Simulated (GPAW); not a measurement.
# free-standing square Re monolayer, spacing 3.288 A: cost and accuracy of all numerical settings together, part 2 of 2

Aim: see how far moments and order energies of free-standing square Re monolayer, spacing 3.288 A move with all numerical settings together, and what each rung costs.

GPAW 26.7.0; PBE; plane waves with GPAW's PAW setups, scalar-relativistic.

So far, largest spin moment in the augmentation sphere (μB): step 2 (rung 1 (280 eV, mesh 4×4×1), start ferro +) 2.95; step 4 (rung 2 (380 eV, mesh 6×6×1), start ferro +) 3.24; step 5 (rung 2 (380 eV, mesh 6×3×1), start antiferro q=(0,1/2,0) +-) 3.15; step 6 (rung 3 (500 eV, mesh 8×8×1), start ferro +) 3.09; step 7 (rung 3 (500 eV, mesh 8×4×1), start antiferro q=(0,1/2,0) +-) 3.14.

## (8) Rung 4 (700 eV, mesh 10×10×1), start ferro +

The input, order1.py:

```python
import json
import numpy as np
from ase import Atoms
from ase.parallel import paropen, parprint
from gpaw import GPAW

atoms = Atoms(['Re'],
    cell=[[3.288, 0.0, 0.0],
         [0.0, 3.288, 0.0],
         [0.0, 0.0, 14.0]],
    scaled_positions=[[0.0, 0.0, 0.5]],
    pbc=True,
    magmoms=[1.0])
atoms.calc = GPAW(mode={'name': 'pw', 'ecut': 700},
    xc='PBE',
    kpts={'size': (10, 10, 1), 'gamma': True},
    occupations={'name': 'fermi-dirac', 'width': 0.05},
    convergence={'density': 1e-05, 'energy': 1e-05},
    maxiter=200,
    symmetry={'tolerance': 1e-4},
    txt='order1.txt')
e = atoms.get_potential_energy(force_consistent=True)
res = {'free_energy': e, 'energy_sigma0': atoms.get_potential_energy(), 'fermi_energy': atoms.calc.get_fermi_level()}
res['moments'] = atoms.get_magnetic_moments().tolist()
res['total'] = atoms.get_magnetic_moment()
parprint('site moments (muB):', np.round(res['moments'], 3))
parprint(f"total moment: {res['total']:.3f} muB")
parprint(f'free energy: {e:.6f} eV')
atoms.calc.write('order1.gpw')
with paropen('results.json', 'w') as f:
    json.dump(res, f)
```

Launch:

```bash
> OMP_NUM_THREADS=1 python3 order1.py > order1.log
```

Log:

```text
site moments (muB): [3.104]
total moment: 3.993 muB
free energy: -5.434208 eV

--- order1.txt ---
Input parameters:
  mode=PW(ecut=700),
  convergence={'density': 1e-05, 'energy': 1e-05},
  kpts=MonkhorstPack(size=(10, 10, 1), gamma=True),
  maxiter=200,
  occupations=Occupations(name='fermi-dirac', width=0.05),
  symmetry=Symmetry(tolerance=0.0001),
  xc=XC(name='PBE')

Diagonalizing LCAO Hamiltonian
[...]
|          3 |        -6.987 |     1.000 |        -5.824 |     1.000 |
|          4 |        -4.689 |     1.000 |        -3.299 |     1.000 |
[...]
|          8 |        -2.082 |     0.324 |        -0.265 |     0.000 |
|          9 |        -1.566 |     0.000 |         0.376 |     0.000 |
|         10 |         1.481 |     0.000 |         1.801 |     0.000 |
|         11 |         2.582 |     0.000 |         2.976 |     0.000 |

No gap
No difference between direct/indirect transitions


[key lines of the parts left out:]
Free energy:      -5.434208
Converged in 17 steps
dipole moment: (-11.139312, -11.139312, -0.000001)  # |e|*Ang
Fermi level: -2.119
```

Elapsed: 45 s, on 1 MPI rank of AMD EPYC 9R14 (Zen 4), shared host; peak memory 0.3 GiB.

Numbers from this step:

| Property | Result |
| --- | --- |
| magnetization | 3.993 μB |
| final state | ferromagnetic |
| largest moment | 3.104 μB |

The largest moment moves by +0.01 μB from rung 3, at 2.0 times its CPU time.

## (9) Rung 4 (700 eV, mesh 10×5×1), start antiferro q=(0,1/2,0) +-

The input, order2.py:

```python
import json
import numpy as np
from ase import Atoms
from ase.parallel import paropen, parprint
from gpaw import GPAW

atoms = Atoms(['Re', 'Re'],
    cell=[[3.288, 0.0, 0.0],
         [0.0, 6.576, 0.0],
         [0.0, 0.0, 14.0]],
    scaled_positions=[[0.0, 0.0, 0.5],
         [0.0, 0.5, 0.5]],
    pbc=True,
    magmoms=[1.0, -1.0])
atoms.calc = GPAW(mode={'name': 'pw', 'ecut': 700},
    xc='PBE',
    kpts={'size': (10, 5, 1), 'gamma': True},
    occupations={'name': 'fermi-dirac', 'width': 0.05},
    convergence={'density': 1e-05, 'energy': 1e-05},
    maxiter=200,
    symmetry={'tolerance': 1e-4},
    txt='order2.txt')
e = atoms.get_potential_energy(force_consistent=True)
res = {'free_energy': e, 'energy_sigma0': atoms.get_potential_energy(), 'fermi_energy': atoms.calc.get_fermi_level()}
res['moments'] = atoms.get_magnetic_moments().tolist()
res['total'] = atoms.get_magnetic_moment()
parprint('site moments (muB):', np.round(res['moments'], 3))
parprint(f"total moment: {res['total']:.3f} muB")
parprint(f'free energy: {e:.6f} eV')
atoms.calc.write('order2.gpw')
with paropen('results.json', 'w') as f:
    json.dump(res, f)
```

Launch:

```bash
> OMP_NUM_THREADS=1 python3 order2.py > order2.log
```

Log:

```text
site moments (muB): [ 3.161 -3.161]
total moment: -0.000 muB
free energy: -11.215148 eV

--- order2.txt ---
Input parameters:
  mode=PW(ecut=700),
  convergence={'density': 1e-05, 'energy': 1e-05},
  kpts=MonkhorstPack(size=(10, 5, 1), gamma=True),
  maxiter=200,
  occupations=Occupations(name='fermi-dirac', width=0.05),
  symmetry=Symmetry(tolerance=0.0001),
  xc=XC(name='PBE')

Diagonalizing LCAO Hamiltonian
[...]
|          7 |        -4.875 |     1.000 |        -4.875 |     1.000 |
|          8 |        -4.351 |     1.000 |        -4.351 |     1.000 |
[...]
|         16 |        -1.146 |     0.000 |        -1.146 |     0.000 |
|         17 |        -0.359 |     0.000 |        -0.359 |     0.000 |
|         18 |        -0.193 |     0.000 |        -0.193 |     0.000 |
|         19 |         0.714 |     0.000 |         0.714 |     0.000 |

No gap
No difference between direct/indirect transitions


[key lines of the parts left out:]
Free energy:     -11.215148
Converged in 18 steps
dipole moment: (-22.313100, -22.313099, -0.000003)  # |e|*Ang
Fermi level: -2.056
```

Run time: 2 min. Hardware: 1 MPI rank; peak memory 0.53 GiB.

Numbers from this step:

```
magnetization  : 0 μB
final state    : antiferromagnetic
largest moment : 3.161 μB
```

This start lies -173.4 meV a seeded atom from the first, a change of +43.4 meV since rung 3; its largest moment is 3.16 μB.

## (10) The rungs together

Ladder, by row:

```csv
rung,cutoff (eV),mesh,smearing (eV),state from the first start,state from the second start,second less first (meV a seeded atom),"moment, first (μB)","moment, second (μB)",CPU time (s)
1,280,4x4x1,0.2,ferromagnetic,antiferromagnetic,-175.6,2.952,3.056,23.07
2,380,6x6x1,0.15,ferromagnetic,antiferromagnetic,-157.4,3.241,3.149,31.3
3,500,8x8x1,0.1,ferromagnetic,antiferromagnetic,-216.7,3.094,3.14,97.39
4,700,10x10x1,0.05,ferromagnetic,antiferromagnetic,-173.4,3.104,3.161,167.5
```

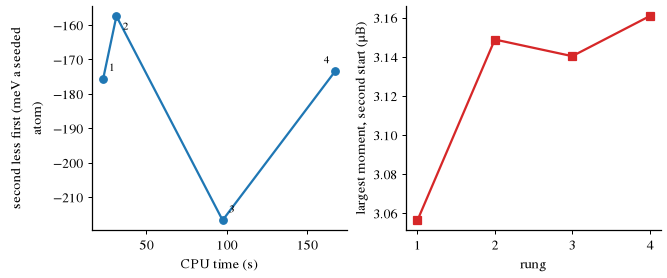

Result against cost, rungs numbered as in the table, and the moment by rung.

## (11) Summary of results

| Item | Value |
| --- | --- |
| range of the moment in the table, second start | 3.06 to 3.16 μB |
| range of CPU time | 23 s to 2.8 min |
| range of the energy difference | -217 to -157 meV a seeded atom |

In words: Only the last rung can serve as the reference, and the rung before it is still 43 meV away, so convergence is not shown. The second start ends lower on every rung of the table; whether functional and cell give the true order is another question.

[Logs and program files are shortened in this print: banners, set-up blocks, solver, clock and traceback lines can be left out without a mark of their own.]

[Logs are printed without paths, hosts, clocks, repeated set-up lines and the standing remarks that a program may print on its own settings, such as how far it seeks lower states.]

[Hosts, paths, dates, database ids (printed as entryN), source tags and the programs' standing remarks are cut or masked in the printed files.]

[Where a cell is said to come from a database of computed structures, the database is the Materials Project.]
